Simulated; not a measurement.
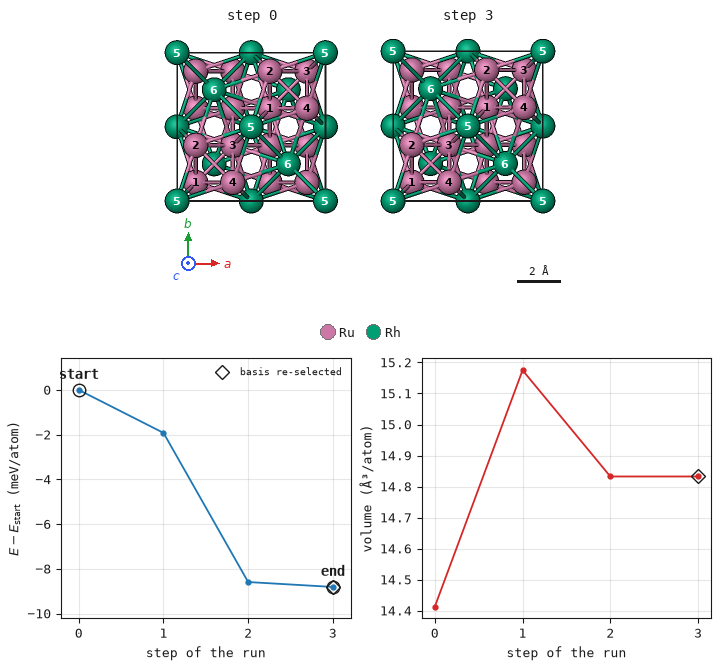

First and last geometry of a relaxation of crystalline Ru2Rh (a generated structure, set up in Fd-3m) (coarse preliminary run), with the history of the run. The picture is a ball-and-stick view of the conventional cell (4 times the calculation's cell), seen along the c axis. Lengths and directions refer to the drawn axes.

Theory: DFT PBE, scalar-relativistic, plane waves, PAW. Settings: plane-wave cutoff 420 eV; k-point mesh 4 × 4 × 4; occupations gaussian; smearing width 0.1 eV; no spin polarisation; cell and atoms relaxed; force threshold 0.04 eV/Å; at most 70 steps.

> Did the run converge, and what did it change?

It converged. No atom moves by more than 0.005 Å relative to the cell. The volume changes by +2.9 %, with a = b = c 7.020 → 7.087 Å (+1.0 %). Near-neighbour distances that change, for instance: Rh5–Rh6 3.040 → 3.069 Å, Ru1–Rh5 2.910 → 2.938 Å, Ru1–Ru2 2.482 → 2.506 Å. The space group stays Fd-3m (No. 227). Over 2 accepted moves (3 points after the start) the energy falls by 8.8 meV per atom. All forces vanish by symmetry, so only the cell relaxes. Pressure: 7.26 GPa at the start and −0.33 GPa at the end. At 1 point the geometry stayed and the basis and grid were re-selected for the new cell (energy shift of 0.2 meV per atom at most each time).

```
step  E − E(0), meV/atom  pressure, GPa  volume, Å³/atom                      note
   0                0.00           7.26           14.413                          
   1               -1.92          -5.63           15.175                          
   2               -8.59          -0.32           14.832                          
   3               -8.81          -0.33           14.832  same geometry, new basis
```

Time and hardware: the PBE cell relaxation behind this (6 atoms in its input) took 19 s on one thread of AMD EPYC (Zen 3), with a peak memory of 0.4 GiB. Launch command: `dft run input.yaml --threads 1 --pin off --max-ram 2560MiB --backend cpu --events-out ev --progress --plain --runs-dir out`. The host was shared, and the program was a development build.
